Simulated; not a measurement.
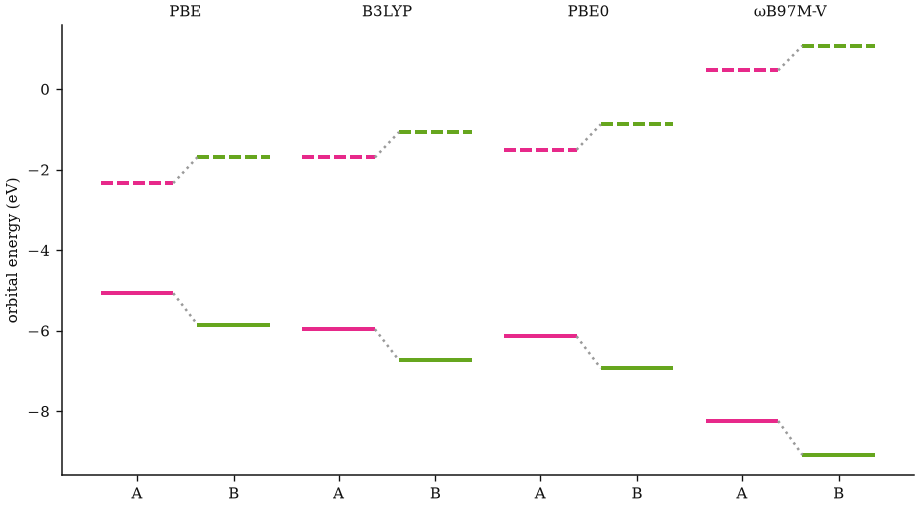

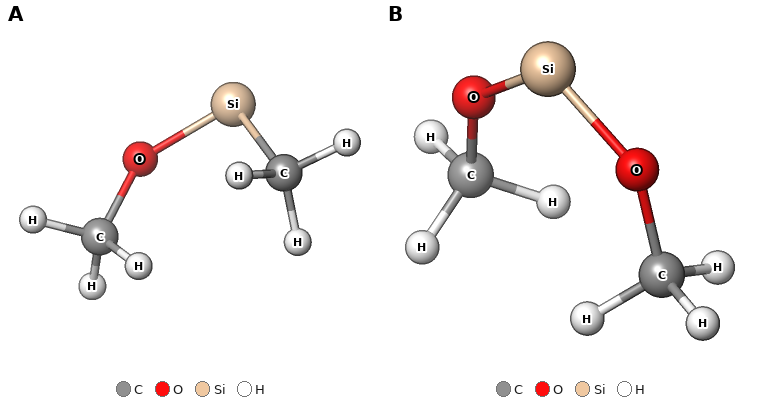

One change: A, C₂H₆OSi (SMILES CO[Si]C), becomes B, C₂H₆O₂Si (SMILES CO[Si]OC). CH₃ on Si is replaced by CH₃O (bound through O). HOMO (solid) and LUMO (dashed) computed in def2-TZVPP at PBE0-D4/def2-TZVP geometries, both minima by their frequencies, gas phase. Empty levels above zero depend strongly on the basis.

### What does the change do to HOMO and LUMO?

PBE: the HOMO falls by 0.78 eV, the LUMO rises by 0.64 eV, and the separation goes from 2.73 to 4.15 eV. B3LYP: the HOMO falls by 0.78 eV, the LUMO rises by 0.63 eV, and the separation goes from 4.27 to 5.67 eV. PBE0: the HOMO falls by 0.79 eV, the LUMO rises by 0.63 eV, and the separation goes from 4.63 to 6.06 eV. ωB97M-V: the HOMO falls by 0.84 eV, the LUMO rises by 0.61 eV, and the separation goes from 8.71 to 10.16 eV.

### Do the functionals agree on the effect?

They agree on the direction for both levels; the HOMO shift lies between −0.84 and −0.78 eV and the LUMO shift between 0.61 and 0.64 eV, while the separations themselves differ by up to 6.0 eV between functionals.

Known limits of this run: one conformer of each flexible molecule.
